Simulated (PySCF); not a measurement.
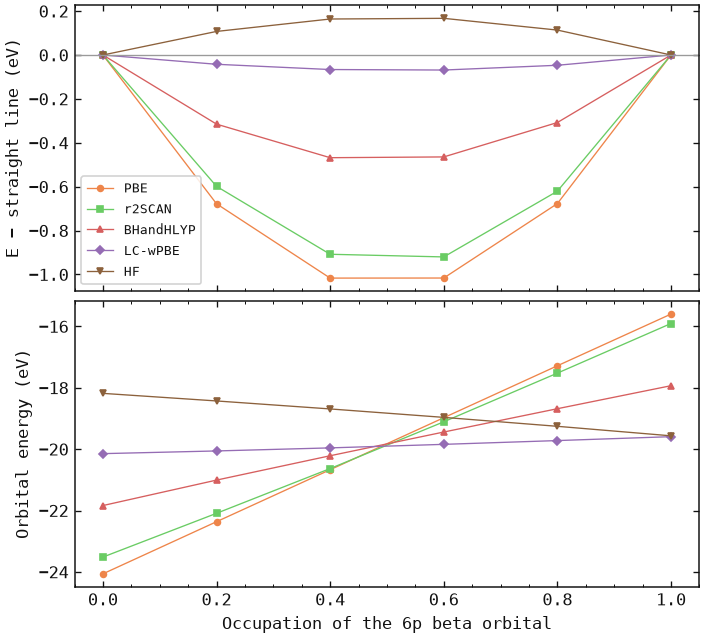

One 6p beta orbital of Rn⁺ ([Xe] 4f¹⁴ 5d¹⁰ 6s² 6p⁵) is emptied in steps. The plot gives the energy less the straight line between the integer ends; the lower panel gives the orbital energy. PySCF, def2-SVP with a 60-electron core potential, unrestricted single determinants, no spin-orbit coupling.

Q: What do the curves say about each method?

A: PBE: convex (delocalisation error), largest departure −1.0 eV, removal energy 19.82 eV, orbital energy from −15.6 eV when full to −24.1 eV when empty; r2SCAN: convex (delocalisation error), largest departure −0.92 eV, removal energy 19.82 eV, orbital energy from −15.9 eV when full to −23.5 eV when empty; BHandHLYP: convex (delocalisation error), largest departure −0.47 eV, removal energy 19.85 eV, orbital energy from −17.9 eV when full to −21.8 eV when empty; LC-wPBE: convex (delocalisation error), largest departure −0.069 eV, removal energy 19.89 eV, orbital energy from −19.6 eV when full to −20.1 eV when empty; HF: concave (localisation error), largest departure 0.17 eV, removal energy 18.84 eV, orbital energy from −19.6 eV when full to −18.2 eV when empty. The NIST theoretical removal energy is 18.99 eV. The exact energy is a straight line between whole electron numbers.

Timing: 5 timed runs behind this took 0.34 to 11 s of wall time each (median 5.2 s), on one thread of Arm Neoverse V2. The hosts were shared with other jobs.
